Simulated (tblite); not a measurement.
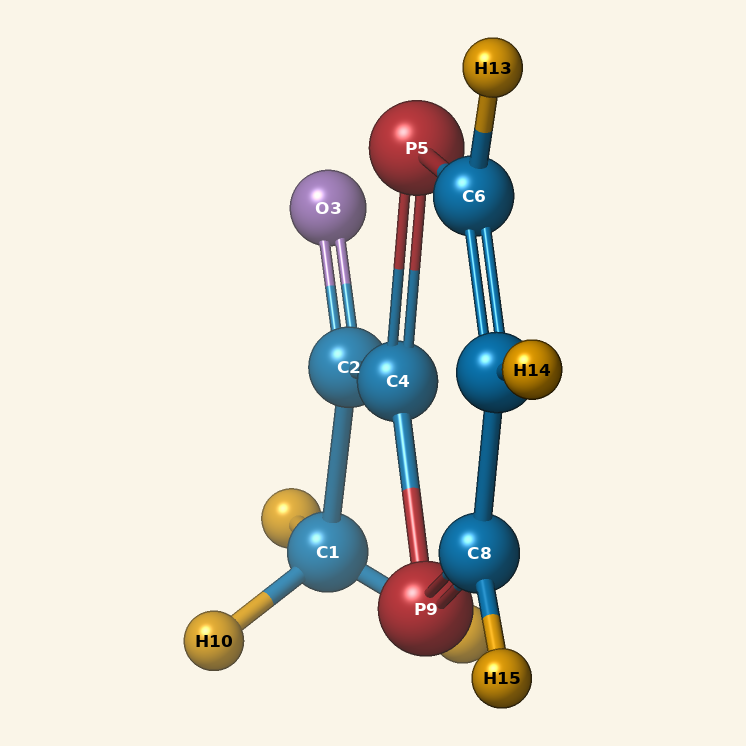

C2 lies behind C4. The molecule seen a little off the C4–C2 bond, C4 in front. Depth is shown by fading: the farther an atom, the more it takes the colour of the background. The geometry was computed by an optimisation with GFN2-xTB. A GFN2-xTB frequency run at this geometry shows a minimum.

### What is the torsion angle P5–C4–C2–O3? The sign is positive where the front bond must turn clockwise to cover the back bond.

−1°, synperiplanar (eclipsed).

Timing: the GFN2-xTB harmonic vibrations run behind this (15 atoms in its input) took 0.61 s on one thread of Arm Neoverse V1, with a peak memory of 0.17 GiB. The host was shared, so the time is rough.
